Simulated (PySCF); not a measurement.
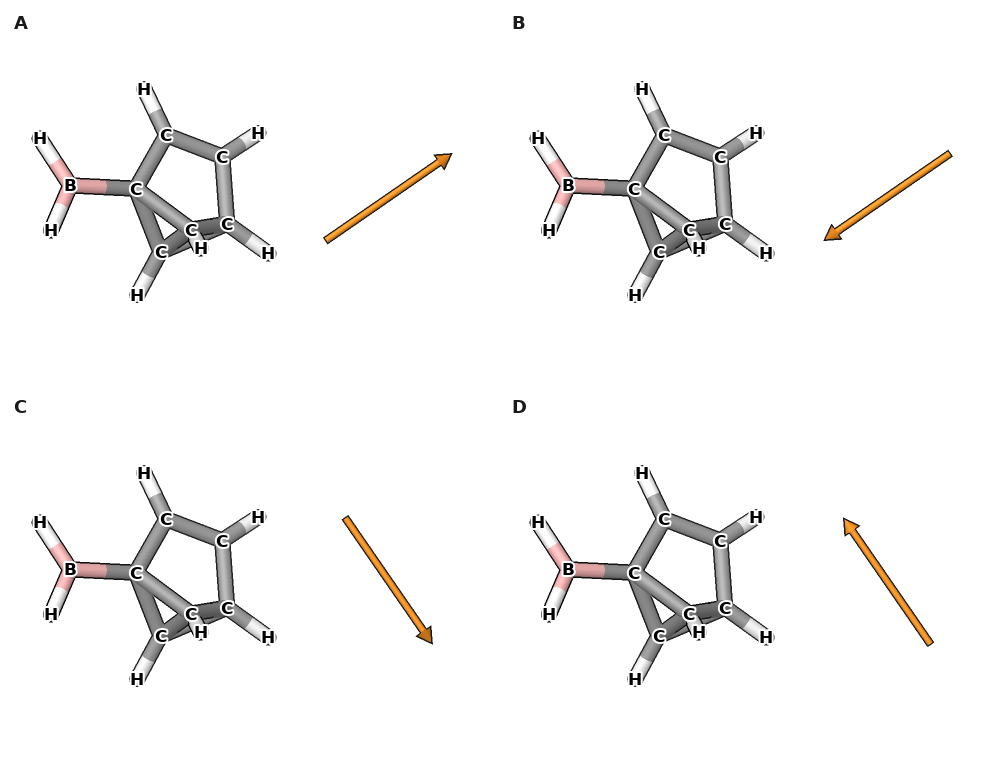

The same molecule four times, each with an arrow. The geometry was computed by an optimisation with GFN2-xTB. No frequency run is at hand to confirm it as a minimum. Properties computed with ωB97X-D/def2-SVPD, gas phase (PySCF 2.14.0).

> Which arrow points along the dipole moment, from the negative to the positive end?

C. The dipole moment is 1.28 D.

The geometry is semi-empirical. Around B such bond lengths and angles can be off by a tenth of an ångström or more and by several degrees, and values that hang on the shape move with them.

Cost: the TDDFT wB97X-D/def2-SVPD run behind this (14 atoms in its input) took 80 s on one thread of Intel Xeon at 2.5 GHz, with a peak memory of 0.81 GiB. The host was shared with other jobs.
